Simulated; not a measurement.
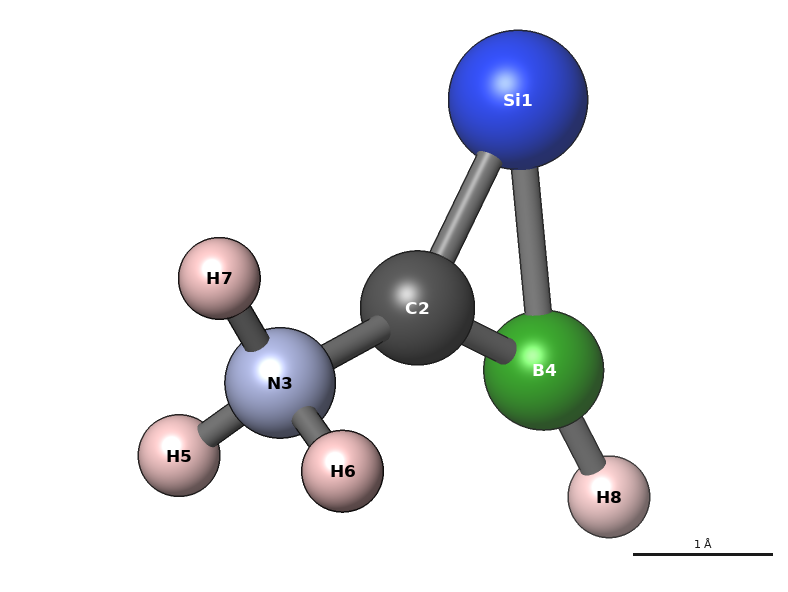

The view is orthographic, and the bar gives the scale. Computed geometry: PBE0-D4/def2-TZVP optimisation. No frequency run is at hand to confirm it as a minimum.

Write Cartesian coordinates in Å in the frame of the picture: x to the right, y up, z towards the viewer, origin at the mean of the atomic positions.

```xyz
8
CH4BNSi
Si   0.94   1.87  -0.77
C    0.21   0.36  -0.18
N   -0.79  -0.18   0.80
B    1.12  -0.09  -1.18
H   -1.52  -0.71   0.32
H   -0.33  -0.82   1.46
H   -1.22   0.57   1.33
H    1.59  -1.01  -1.78
```

Time and hardware: the PBE0-D4/def2-TZVP run behind this (8 atoms in its input) took 18 s on 2 threads of Arm Neoverse V2. The host was shared with other jobs. The program was a development build.
